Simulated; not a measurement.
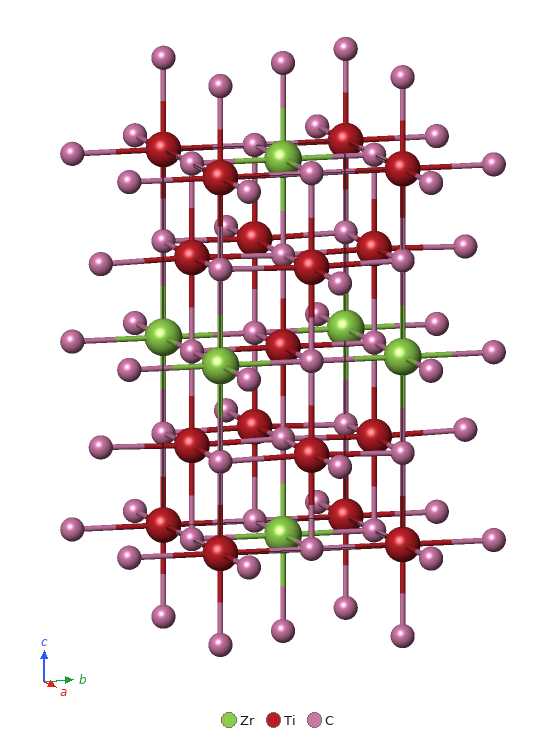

Crystal structure, ball-and-stick style, seen slightly off an axis. One conventional unit cell is framed, with atoms on its boundary repeated. A few atoms beyond the faces are included.

ZrTi$_{3}$C$_{4}$, space group I4/mmm (No. 139), a = 4.449 Å, b = 4.449 Å, c = 8.858 Å, α = 90.00°, β = 90.00°, γ = 90.00°. The structure comes from a structure type filled with these elements by a generator (whether the compound takes this form wasn't checked). Earlier steps of the study, as a rule a relaxation of our own, may have changed the cell and positions, so they can lie some per cent off the listed ones. It went into a calculation with the program.

This one geometry was computed with an electronic-structure code (DFT, plane waves, PAW) at three levels of theory: PBE, PBEsol and r2SCAN.

Which level gives the highest pressure at this volume, and what does that say about its equilibrium volume?

Highest: PBE (0.0 GPa), which points to the largest equilibrium volume. Lowest, with the smallest volume: PBEsol (-6.5 GPa). Levels within 0.5 GPa of each other can't be told apart.

How does the band gap change with the level of theory?

All levels give a metal.

Collect the results in a table.

| level | cutoff (eV) | k-mesh of the run's cell | gap (eV) | pressure (GPa) |
| --- | --- | --- | --- | --- |
| PBE | 420 | 12×12×12 | metal | 0.0 |
| PBEsol | 420 | 12×12×12 | metal | -6.5 |
| r2SCAN | 500 | 12×12×12 | metal | -0.5 |

Gaps are taken on the k-mesh, the band path or extra points of each run.

Wall-clock times with 8 atoms in the input: PBE single point, 24 s; PBEsol single point, 24 s; r2SCAN single point, 37 s. They ran on 4 threads of Intel Xeon 6975P-C (Granite Rapids). Launch command: `dft run input.yaml --threads 4 --pin off --max-ram 8192MiB --backend cpu --events-out ev --progress --plain --runs-dir out`. Each time covers all that its run computed. The hosts were shared, so the times are rough. The program was a development build.
